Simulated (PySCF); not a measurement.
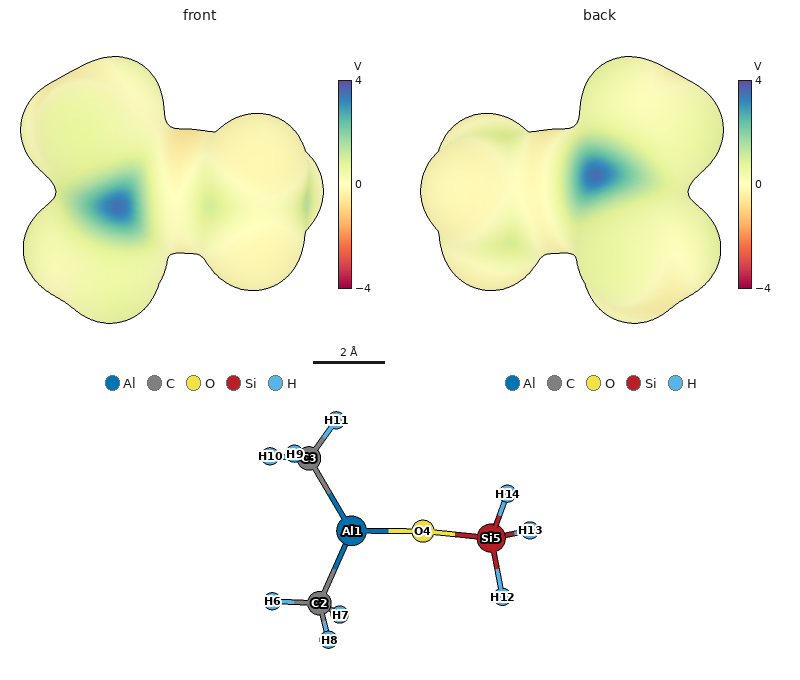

C₂H₉AlOSi. The molecular electrostatic potential painted on the density surface at 0.002 e/bohr³, seen from the front and from behind; the colour scale runs from red (negative) to blue (positive). The bare structure is drawn below in the same view.

Geometry: PBE0-D3(BJ)/def2-SVP.

Theory: CAM-B3LYP/def2-SVPD, SCF density, gas phase (PySCF).

Input file:

```
{"job": {"kind": "uv", "xc": "CAM-B3LYP", "basis": "def2-SVPD", "ip": true, "nstates": 15}, "charge": 0, "multiplicity": 1}
Al     0.234003    -0.562451     0.040094
C     -0.987062    -1.812678     0.905318
C      1.982069    -1.013331    -0.693755
O     -0.276829     1.065264    -0.092404
Si    -0.908635     2.577247    -0.180404
H     -0.647382    -2.858584     0.844082
H     -1.100170    -1.563175     1.974657
H     -1.996850    -1.756439     0.465627
H      1.902283    -1.172855    -1.783485
H      2.398419    -1.938167    -0.263727
H      2.713710    -0.202547    -0.547957
H     -2.387283     2.526144    -0.407827
H     -0.654539     3.324819     1.090729
H     -0.291164     3.342942    -1.307737
```

Launched as:

```sh
OMP_NUM_THREADS=1 python probes_run.py task.json out
```

Q: Where is the surface potential most negative and most positive?

A: The most negative region (about −0.5 V, or −12 kcal/mol for a unit charge) lies over O4, the most positive (about +3.4 V, or +78 kcal/mol for a unit charge) over Al1.

Run time: the TDDFT CAM-B3LYP/def2-SVPD run behind this (14 atoms in its input) took 4.7 min on one thread of Intel Xeon at 2.5 GHz, with a peak memory of 1 GiB. The host was shared with other jobs, which can slow a run.
